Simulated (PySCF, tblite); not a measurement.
# C6H12: changes of charge

Wanted: changes of charge for C6H12 (`C=C(C)CCC`).

Programs: tblite 0.8.0 and PySCF 2.14.0, with routines of our own; each step states its level. All values are computed. Atoms count from 0.

## Step 1: The starting structure

18 atoms, charge 0, multiplicity 1; geometry from: start built from the parent or by distance geometry.

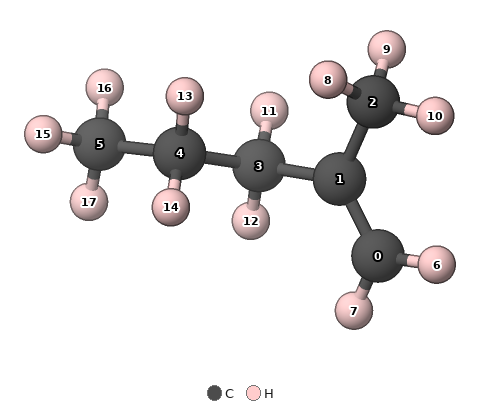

The starting geometry (carbon dark grey, hydrogen pink).

## Step 2: Geometry optimisation with GFN2-xTB

The job: settings as JSON, then the geometry in Å.

```
{"job": {"kind": "relax", "xc": "GFN2-xTB", "basis": "xTB"}, "charge": 0, "multiplicity": 1}
C     -1.866700    -1.464900     0.068900
C     -1.211100    -0.306600     0.225900
C     -1.876700     1.010300     0.278100
C      0.293200    -0.296700     0.445800
C      1.060500     0.239700    -0.724200
C      2.555700     0.185000    -0.516200
H     -2.958800    -1.457100    -0.080400
H     -1.372600    -2.414300     0.071700
H     -1.548700     1.638600    -0.557100
H     -1.691400     1.535800     1.219600
H     -2.988500     0.911700     0.185400
H      0.516600     0.271400     1.363000
H      0.636500    -1.327400     0.693100
H      0.783200     1.281900    -0.934700
H      0.808500    -0.313100    -1.636400
H      3.090800     0.591600    -1.354800
H      2.853800     0.782500     0.372400
H      2.898200    -0.855500    -0.356900
```

Started as:

```sh
> OMP_NUM_THREADS=1 python redox_run.py task.json out
```

This one command runs all jobs of the session in turn.

Log:

```text
step      E/eV     max force
  0    -515.29877    1.479
  1    -515.38958    0.922
  2    -515.40079    0.576
  3    -515.40841    0.254
  4    -515.41413    0.151
  5    -515.41602    0.131
  6    -515.41723    0.076
  7    -515.41779    0.064
  8    -515.41818    0.048
  9    -515.41836    0.027
 10    -515.41848    0.027
 11    -515.41860    0.044
 12    -515.41872    0.047
 13    -515.41886    0.034
 14    -515.41901    0.029
 15    -515.41916    0.031
 16    -515.41928    0.035
 17    -515.41937    0.025
 18    -515.41943    0.016
 19    -515.41947    0.015
 20    -515.41950    0.018
 21    -515.41953    0.014
 22    -515.41956    0.012
 23    -515.41959    0.013
 24    -515.41963    0.020
 25    -515.41966    0.022
 26    -515.41970    0.016
 27    -515.41974    0.016
 28    -515.41977    0.014
 29    -515.41979    0.014
 30    -515.41982    0.011
 31    -515.41984    0.010
```

Relaxation path:

```tsv
step	energy from step 0 (eV)	largest force (eV/Å)
0	0.0000	1.4793
1	-0.0908	0.9219
2	-0.1020	0.5755
3	-0.1096	0.2536
4	-0.1154	0.1505
5	-0.1173	0.1306
6	-0.1185	0.0764
7	-0.1190	0.0636
8	-0.1194	0.0479
9	-0.1196	0.0266
10	-0.1197	0.0269
11	-0.1198	0.0437
12	-0.1200	0.0469
13	-0.1201	0.0337
14	-0.1202	0.0291
15	-0.1204	0.0310
16	-0.1205	0.0353
17	-0.1206	0.0249
18	-0.1207	0.0161
19	-0.1207	0.0152
20	-0.1207	0.0179
21	-0.1208	0.0142
22	-0.1208	0.0122
23	-0.1208	0.0134
24	-0.1209	0.0198
25	-0.1209	0.0222
26	-0.1209	0.0155
27	-0.1210	0.0159
28	-0.1210	0.0139
29	-0.1210	0.0139
30	-0.1210	0.0112
31	-0.1211	0.0097
```

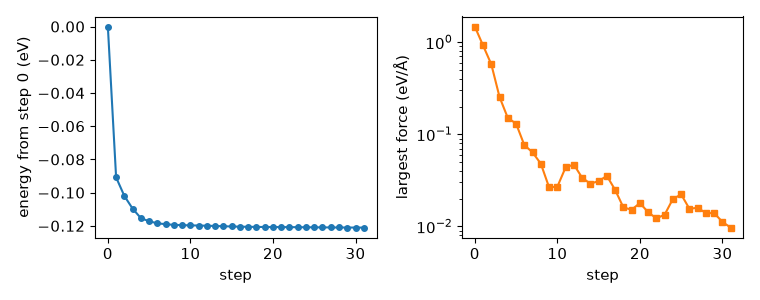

Energy and force, step by step.

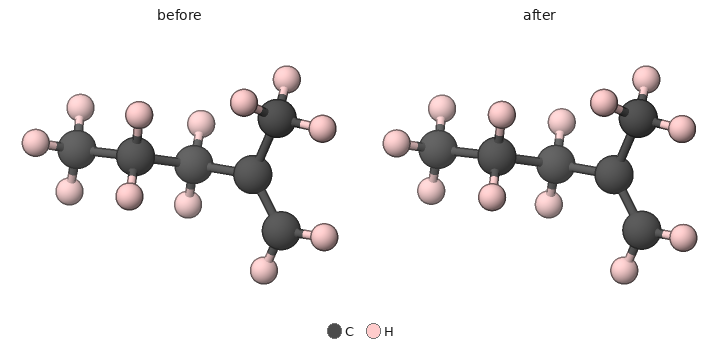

The geometry before (left) and after (right).

Close pairs (by a distance rule), those that changed most:

```tsv
bond	before (Å)	after (Å)	change (Å)
C3–C4	1.498	1.533	+0.034
C2–H10	1.120	1.087	-0.033
C0–H6	1.102	1.077	-0.025
C5–H16	1.112	1.088	-0.023
C3–H12	1.114	1.092	-0.022
C1–C2	1.476	1.499	+0.022
C5–H17	1.107	1.088	-0.019
C0–C1	1.340	1.323	-0.017
```

The next job starts from the end point, and lists it.

## Step 3: Infrared spectrum with GFN2-xTB

The job: settings as JSON, then the geometry in Å.

```
{"job": {"kind": "ir", "xc": "GFN2-xTB", "basis": "xTB"}, "charge": 0, "multiplicity": 1}
C     -1.864172    -1.449686     0.056685
C     -1.201641    -0.322463     0.259857
C     -1.881976     1.012676     0.275187
C      0.285404    -0.305082     0.481830
C      1.048080     0.245108    -0.728536
C      2.554655     0.185374    -0.510113
H     -2.928294    -1.465441    -0.109460
H     -1.370124    -2.406766     0.049942
H     -1.522086     1.630822    -0.546164
H     -1.664420     1.537364     1.204836
H     -2.958769     0.903965     0.178305
H      0.517393     0.312059     1.353974
H      0.635216    -1.319624     0.682323
H      0.754726     1.280407    -0.910506
H      0.780406    -0.337624    -1.612711
H      3.083304     0.586036    -1.372441
H      2.835957     0.767095     0.365638
H      2.878821    -0.841585    -0.355286
```

Log:

```text
mode    cm-1     km/mol
  1     -14.9      0.11
  2      80.8      0.02
  3     128.0      0.42
  4     191.3      0.15
  5     234.4      0.01
  6     321.4      0.33
  7     394.2      0.14
  8     444.0      0.73
  9     524.9      1.27
 10     706.3      0.20
 11     782.8      6.15
 12     867.2      4.79
 13     892.2     17.17
 14     900.9     10.72
 15     945.3      3.47
 16     980.2      0.78
 17    1015.8      2.89
 18    1037.3      1.93
 19    1093.9      0.51
 20    1107.2      3.41
 21    1118.8      5.58
 22    1230.0      1.88
 23    1270.4      3.11
 24    1283.8      1.56
 25    1294.1     13.08
 26    1354.2      3.25
 27    1400.2      5.36
 28    1416.4      1.11
 29    1425.7      4.79
 30    1477.9      1.67
 31    1485.0      4.47
 32    1490.6      0.96
 33    1497.5      1.54
 34    1504.6      2.72
 35    1507.3      1.70
 36    1732.1     26.06
 37    2956.0     18.07
 38    2974.5     45.31
 39    2982.6     17.10
 40    2990.1     50.21
 41    3004.3     37.03
 42    3017.9     29.34
 43    3026.9     63.66
 44    3030.1     63.63
 45    3035.2     33.78
 46    3048.7     31.43
 47    3100.3     26.97
 48    3122.1     61.07
ZPE 427.308  H(298)-E 451.230  G(298)-E 342.862 kJ/mol  S 363.47 J/(mol K)
```

Which atoms move in the most intense modes:

```tsv
cm⁻¹	km/mol	atoms
2974	45.3	H14 43 %, H13 29 %, H11 12 %
2990	50.2	H13 51 %, H12 24 %, H14 14 %
3004	37.0	H9 52 %, H8 37 %
3027	63.7	H16 74 %
3030	63.6	H15 54 %, H17 35 %
3035	33.8	H17 47 %, H15 33 %, H16 17 %
3049	31.4	H10 93 %
3122	61.1	H7 47 %, H6 43 %
```

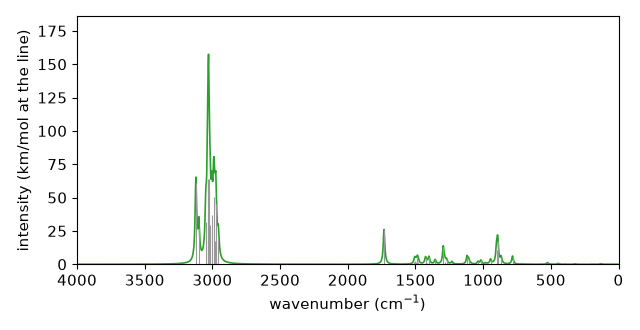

The infrared spectrum from these modes, unscaled. Lines are broadened to a width of 14 cm⁻¹ (Lorentzian).

## Step 4: Optimising the geometry at PBE0-D3(BJ)/def2-SVP

Settings changed since step 3:

```diff
@@ -1,2 +1,2 @@
-{"job": {"kind": "ir", "xc": "GFN2-xTB", "basis": "xTB"}, "charge": 0, "multiplicity": 1}
+{"job": {"xc": "PBE0", "basis": "def2-SVP", "d3": "d3bj", "grid": 1, "kind": "geom"}, "charge": 0, "multiplicity": 1}
 C     -1.864172    -1.449686     0.056685
```

Log:

```text
step   0  E = -235.39576460  max force = 0.013876
step   1  E = -235.39792360  max force = 0.002549
step   2  E = -235.39796600  max force = 0.000179
step   3  E = -235.39797656  max force = 0.000197
optimisation converged
```

Run time: 29 s. Hardware: 1 thread of Arm Neoverse V1, shared host; peak memory 0.63 GiB.

Along the way:

```tsv
step	energy from step 0 (eV)	largest force component (eV/Å)
0	0.0000	0.7135
1	-0.0587	0.1311
2	-0.0599	0.0092
3	-0.0602	0.0101
```

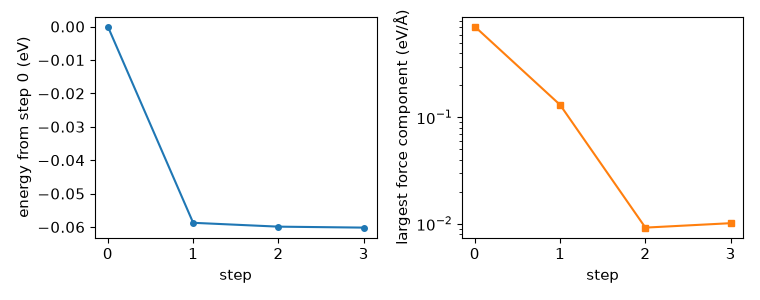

Energy and force, step by step.

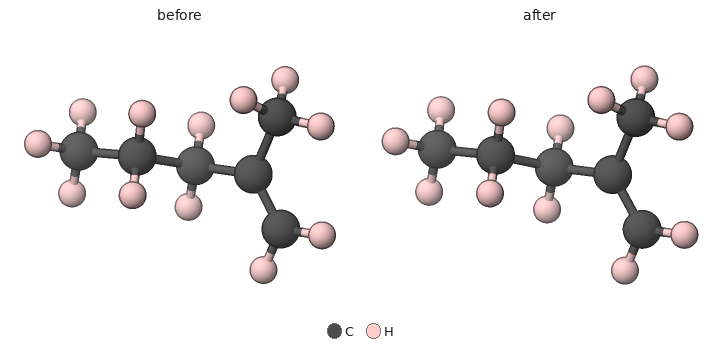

The geometry before (left) and after (right).

Close pairs (by a distance rule), those that changed most:

```tsv
bond	before (Å)	after (Å)	change (Å)
C0–H7	1.077	1.094	+0.017
C0–H6	1.077	1.094	+0.017
C0–C1	1.323	1.338	+0.015
C5–H17	1.088	1.102	+0.014
C2–H9	1.089	1.103	+0.014
C5–H16	1.088	1.102	+0.014
C2–H8	1.089	1.102	+0.013
C3–H11	1.093	1.106	+0.013
```

The end geometry stands in the next job.

```tsv
at the end point	value
point group (found at 0.08 Å tolerance)	C1
rotational constants (GHz, main isotopes)	6.895, 1.834, 1.589
dipole moment (D)	0.59
```

## Step 5: Harmonic vibrations (C6H12): PBE0-D3(BJ)/def2-SVP

The job: settings as JSON, then the geometry in Å.

```
{"job": {"xc": "PBE0", "basis": "def2-SVP", "d3": "d3bj", "grid": 2, "kind": "hessian"}, "charge": 0, "multiplicity": 1}
C     -1.896166    -1.473469     0.099266
C     -1.211970    -0.334028     0.255900
C     -1.888263     1.005626     0.239045
C      0.281141    -0.333650     0.452653
C      1.067424     0.257283    -0.718925
C      2.571367     0.216980    -0.500017
H     -2.979633    -1.474294    -0.050737
H     -1.393789    -2.444974     0.117484
H     -1.512298     1.636923    -0.582864
H     -1.686693     1.556314     1.173571
H     -2.976804     0.911592     0.122459
H      0.525603     0.238139     1.367592
H      0.625010    -1.365670     0.630885
H      0.750515     1.299020    -0.895287
H      0.804814    -0.298067    -1.635438
H      3.117241     0.632922    -1.360321
H      2.861782     0.797023     0.390790
H      2.925684    -0.815298    -0.348534
```

Log:

```text
coarse grid: 13960 points
cycle   1  E = -235.3166131611  dE =  3.010e-01  |g| = 3.891e-01  |ddm| = 4.033e+00
cycle   2  E = -235.3162246768  dE =  3.885e-04  |g| = 4.046e-01  |ddm| = 9.384e-01
cycle   3  E = -235.3615453728  dE = -4.532e-02  |g| = 1.920e-02  |ddm| = 4.817e-01
cycle   4  E = -235.3615881694  dE = -4.280e-05  |g| = 1.423e-02  |ddm| = 3.620e-02
cycle   5  E = -235.3616369243  dE = -4.875e-05  |g| = 3.573e-03  |ddm| = 1.733e-02
cycle   6  E = -235.3616396390  dE = -2.715e-06  |g| = 1.455e-03  |ddm| = 4.668e-03
final grid: 131712 points
cycle   7  E = -235.3979874339  dE = -3.513e-05  |g| = 9.233e-03  |ddm| = 3.753e-02
cycle   8  E = -235.3979732957  dE =  1.414e-05  |g| = 1.174e-02  |ddm| = 2.270e-02
cycle   9  E = -235.3980101453  dE = -3.685e-05  |g| = 2.019e-03  |ddm| = 1.354e-02
cycle  10  E = -235.3980112128  dE = -1.067e-06  |g| = 1.424e-04  |ddm| = 1.970e-03
cycle  11  E = -235.3980112166  dE = -3.830e-09  |g| = 7.269e-05  |ddm| = 2.173e-04
cycle  12  E = -235.3980112179  dE = -1.341e-09  |g| = 1.445e-05  |ddm| = 1.006e-04
cycle  13  E = -235.3980112180  dE = -5.315e-11  |g| = 1.322e-06  |ddm| = 2.153e-05
converged SCF energy = -235.3980112180

mode    cm-1
  1      49.5
  2      94.5
  3     180.0
  4     190.9
  5     252.0
  6     323.2
  7     403.0
  8     451.2
  9     541.0
 10     718.2
 11     748.8
 12     844.0
 13     877.2
 14     921.0
 15     923.3
 16     988.1
 17    1000.4
 18    1043.9
 19    1082.9
 20    1112.8
 21    1123.9
 22    1240.8
 23    1276.7
 24    1308.3
 25    1325.2
 26    1375.6
 27    1393.8
 28    1404.5
 29    1421.3
 30    1444.3
 31    1454.4
 32    1465.9
 33    1466.6
 34    1468.9
 35    1480.9
 36    1748.9
 37    3032.8
 38    3044.9
 39    3049.6
 40    3058.1
 41    3094.4
 42    3113.0
 43    3121.6
 44    3141.1
 45    3149.2
 46    3157.5
 47    3164.5
 48    3256.7
ZPE 433.821  H(298)-E 457.146  G(298)-E 351.174 kJ/mol  S 355.43 J/(mol K)
```

It took 9.2 min on 1 thread of Arm Neoverse V1, shared host; peak memory 2.1 GiB.

Zero-point energy 433.82 kJ/mol (xTB gave 427.31).

## Step 6: Single point (C₆H₁₂): wB97X-D3(BJ)/ma-def2-TZVP

Geometry: PBE0-D3(BJ)/def2-SVP.

Settings changed since step 5:

```diff
@@ -1,2 +1,2 @@
-{"job": {"xc": "PBE0", "basis": "def2-SVP", "d3": "d3bj", "grid": 2, "kind": "hessian"}, "charge": 0, "multiplicity": 1}
+{"job": {"kind": "sp", "xc": "wB97X", "basis": "ma-def2-TZVP", "d3": "d3bj", "grid": 2}, "charge": 0, "multiplicity": 1}
 C     -1.896166    -1.473469     0.099266
```

Log:

```text
coarse grid: 13960 points
cycle   1  E = -236.0726803295  dE =  6.445e-01  |g| = 2.571e-01  |ddm| = 2.987e+00
cycle   2  E = -236.0894134619  dE = -1.673e-02  |g| = 1.293e-01  |ddm| = 4.675e-01
cycle   3  E = -236.0931226552  dE = -3.709e-03  |g| = 4.183e-02  |ddm| = 1.483e-01
cycle   4  E = -236.0935487749  dE = -4.261e-04  |g| = 1.540e-02  |ddm| = 7.047e-02
cycle   5  E = -236.0936068377  dE = -5.806e-05  |g| = 2.080e-03  |ddm| = 1.715e-02
cycle   6  E = -236.0936087743  dE = -1.937e-06  |g| = 4.478e-04  |ddm| = 8.406e-03
final grid: 131712 points
cycle   7  E = -236.0738274290  dE = -6.153e-05  |g| = 3.147e-03  |ddm| = 1.040e-01
cycle   8  E = -236.0738291227  dE = -1.694e-06  |g| = 1.897e-03  |ddm| = 1.424e-02
cycle   9  E = -236.0738299632  dE = -8.405e-07  |g| = 3.366e-04  |ddm| = 2.284e-03
cycle  10  E = -236.0738299908  dE = -2.767e-08  |g| = 1.822e-04  |ddm| = 1.247e-03
cycle  11  E = -236.0738299987  dE = -7.838e-09  |g| = 2.211e-05  |ddm| = 2.435e-04
converged SCF energy = -236.0738299987
```

Wall time 24 s (1 thread of Arm Neoverse V1, shared host); peak memory 1.2 GiB.

## Step 7: Single point (C₆H₁₂+ (doublet)): wB97X-D3(BJ)/ma-def2-TZVP

Geometry: PBE0-D3(BJ)/def2-SVP, that of another charge or spin state.

Settings changed since step 6:

```diff
@@ -1,2 +1,2 @@
-{"job": {"kind": "sp", "xc": "wB97X", "basis": "ma-def2-TZVP", "d3": "d3bj", "grid": 2}, "charge": 0, "multiplicity": 1}
+{"job": {"kind": "sp", "xc": "wB97X", "basis": "ma-def2-TZVP", "d3": "d3bj", "grid": 2}, "charge": 1, "multiplicity": 2}
 C     -1.896166    -1.473469     0.099266
```

Log:

```text
final grid: 131712 points
cycle   1  E = -235.7152874547  dE = -3.068e-02  |g| = 2.036e-01  |ddm| = 6.464e-01
cycle   2  E = -235.7255358299  dE = -1.025e-02  |g| = 1.512e-01  |ddm| = 3.276e-01
cycle   3  E = -235.7369090461  dE = -1.137e-02  |g| = 1.321e-02  |ddm| = 1.340e-01
cycle   4  E = -235.7370851440  dE = -1.761e-04  |g| = 6.715e-03  |ddm| = 1.635e-02
cycle   5  E = -235.7371732423  dE = -8.810e-05  |g| = 2.158e-03  |ddm| = 1.671e-02
cycle   6  E = -235.7371876241  dE = -1.438e-05  |g| = 1.159e-03  |ddm| = 6.275e-03
cycle   7  E = -235.7371903980  dE = -2.774e-06  |g| = 3.499e-04  |ddm| = 3.315e-03
cycle   8  E = -235.7371908374  dE = -4.394e-07  |g| = 1.592e-04  |ddm| = 1.421e-03
cycle   9  E = -235.7371909181  dE = -8.065e-08  |g| = 7.710e-05  |ddm| = 4.753e-04
cycle  10  E = -235.7371909447  dE = -2.663e-08  |g| = 3.909e-05  |ddm| = 2.965e-04
cycle  11  E = -235.7371909502  dE = -5.477e-09  |g| = 1.664e-05  |ddm| = 1.283e-04
converged SCF energy = -235.7371909502
```

It took 43 s on 1 thread of Arm Neoverse V1, shared host; peak memory 1.5 GiB.

## Step 8: Optimising the geometry with GFN2-xTB

This step treats C₆H₁₂+ (doublet), labelled `[CH2][C+](C)CCC` (the label fixes atoms and charge, not where charge and spin sit).

The job: settings as JSON, then the geometry in Å.

```
{"job": {"kind": "relax", "xc": "GFN2-xTB", "basis": "xTB"}, "charge": 1, "multiplicity": 2}
C     -1.879900    -1.479600     0.094000
C     -1.222700    -0.325400     0.232900
C     -1.870800     0.998000     0.242200
C      0.278600    -0.319000     0.432100
C      1.064200     0.253400    -0.707600
C      2.560400     0.215300    -0.508800
H     -2.979200    -1.468500    -0.061700
H     -1.382300    -2.436000     0.122500
H     -1.503300     1.630100    -0.584100
H     -1.696100     1.553600     1.178900
H     -2.983700     0.907600     0.115600
H      0.517200     0.231400     1.367500
H      0.613800    -1.363300     0.647500
H      0.757900     1.297100    -0.904200
H      0.797300    -0.281100    -1.634900
H      3.110900     0.634800    -1.339300
H      2.863000     0.803200     0.393800
H      2.922200    -0.826700    -0.352000
```

Log:

```text
step      E/eV     max force
  0    -501.78544    2.185
  1    -501.92633    1.135
  2    -501.95214    0.260
  3    -501.96260    0.246
  4    -501.97242    0.229
  5    -501.97788    0.193
  6    -501.98212    0.140
  7    -501.98422    0.122
  8    -501.98609    0.108
  9    -501.98745    0.087
 10    -501.98845    0.094
 11    -501.98947    0.093
 12    -501.99106    0.140
 13    -501.99352    0.194
 14    -501.99660    0.180
 15    -501.99923    0.110
 16    -502.00098    0.099
 17    -502.00233    0.113
 18    -502.00392    0.143
 19    -502.00590    0.129
 20    -502.00797    0.110
 21    -502.00971    0.088
 22    -502.01089    0.078
 23    -502.01164    0.070
 24    -502.01222    0.059
 25    -502.01279    0.065
 26    -502.01339    0.080
 27    -502.01397    0.074
 28    -502.01450    0.052
 29    -502.01503    0.055
 30    -502.01562    0.075
 31    -502.01634    0.084
 32    -502.01715    0.083
 33    -502.01793    0.078
 34    -502.01860    0.061
 35    -502.01928    0.067
 36    -502.02016    0.075
 37    -502.02135    0.114
 38    -502.02275    0.139
 39    -502.02409    0.106
 40    -502.02526    0.077
 41    -502.02638    0.082
 42    -502.02785    0.131
 43    -502.02955    0.145
 44    -502.03134    0.105
 45    -502.03305    0.101
 46    -502.03478    0.092
 47    -502.03620    0.111
 48    -502.03721    0.099
 49    -502.03801    0.092
 50    -502.03892    0.082
 51    -502.04021    0.110
 52    -502.04111    0.097
 53    -502.04169    0.043
 54    -502.04198    0.048
 55    -502.04226    0.042
 56    -502.04259    0.046
 57    -502.04287    0.039
 58    -502.04309    0.048
 59    -502.04331    0.048
 60    -502.04361    0.048
 61    -502.04395    0.055
 62    -502.04426    0.037
 63    -502.04449    0.040
 64    -502.04470    0.041
 65    -502.04500    0.052
 66    -502.04538    0.062
 67    -502.04570    0.049
 68    -502.04593    0.035
 69    -502.04611    0.030
 70    -502.04632    0.037
 71    -502.04656    0.040
 72    -502.04679    0.038
 73    -502.04695    0.037
 74    -502.04709    0.034
 75    -502.04726    0.032
 76    -502.04750    0.039
 77    -502.04777    0.033
 78    -502.04801    0.034
 79    -502.04819    0.032
 80    -502.04836    0.028
 81    -502.04853    0.027
 82    -502.04866    0.022
 83    -502.04874    0.023
 84    -502.04878    0.024
 85    -502.04883    0.019
 86    -502.04888    0.014
 87    -502.04892    0.015
 88    -502.04895    0.013
 89    -502.04897    0.011
 90    -502.04900    0.013
 91    -502.04904    0.012
 92    -502.04907    0.011
 93    -502.04908    0.010
 94    -502.04910    0.012
 95    -502.04913    0.016
 96    -502.04919    0.021
 97    -502.04927    0.024
 98    -502.04936    0.023
 99    -502.04947    0.023
100    -502.04958    0.024
101    -502.04973    0.029
102    -502.04990    0.032
103    -502.05004    0.026
104    -502.05013    0.022
105    -502.05020    0.024
106    -502.05027    0.030
107    -502.05039    0.030
108    -502.05063    0.024
109    -502.05072    0.023
110    -502.05088    0.027
111    -502.05103    0.030
112    -502.05113    0.048
113    -502.05130    0.030
114    -502.05138    0.021
115    -502.05150    0.019
116    -502.05155    0.020
117    -502.05164    0.013
118    -502.05168    0.013
119    -502.05170    0.010
120    -502.05171    0.008
```

Along the way: (not every step is listed)

```tsv
step	energy from step 0 (eV)	largest force (eV/Å)
0	0.0000	2.1853
1	-0.1409	1.1351
2	-0.1667	0.2599
3	-0.1772	0.2461
4	-0.1870	0.2285
5	-0.1924	0.1933
6	-0.1967	0.1397
7	-0.1988	0.1223
8	-0.2006	0.1079
18	-0.2185	0.1432
28	-0.2291	0.0517
38	-0.2373	0.1394
48	-0.2518	0.0991
58	-0.2577	0.0479
68	-0.2605	0.0354
78	-0.2626	0.0341
88	-0.2635	0.0131
98	-0.2639	0.0233
108	-0.2652	0.0244
115	-0.2661	0.0192
116	-0.2661	0.0195
117	-0.2662	0.0134
118	-0.2662	0.0127
119	-0.2663	0.0102
120	-0.2663	0.0079
```

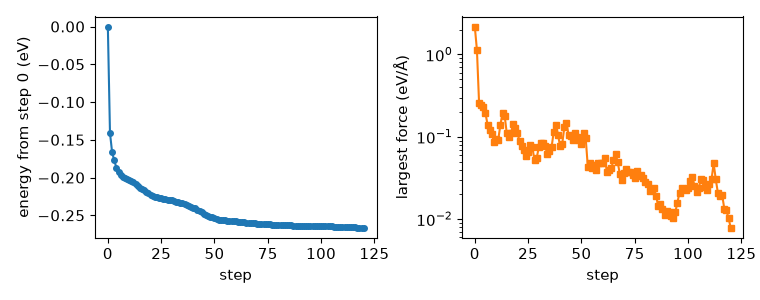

Energy and largest force along the relaxation.

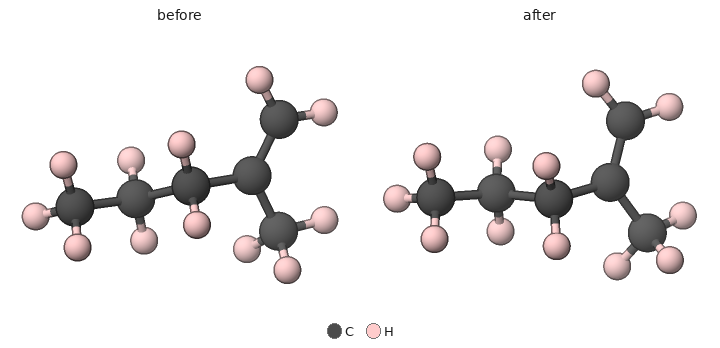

The geometry before (left) and after (right).

Distances of close pairs at the start and the end, largest changes first:

```tsv
bond	before (Å)	after (Å)	change (Å)
C3–C4	1.498	1.554	+0.056
C2–H10	1.124	1.086	-0.038
C1–C3	1.514	1.482	-0.032
C5–H16	1.119	1.087	-0.032
C0–H6	1.110	1.079	-0.031
C0–C1	1.335	1.365	+0.030
C3–H12	1.118	1.093	-0.025
C5–H17	1.114	1.091	-0.023
```

The next job starts from the end point, and lists it.

(Continued in part 2 of 2.)
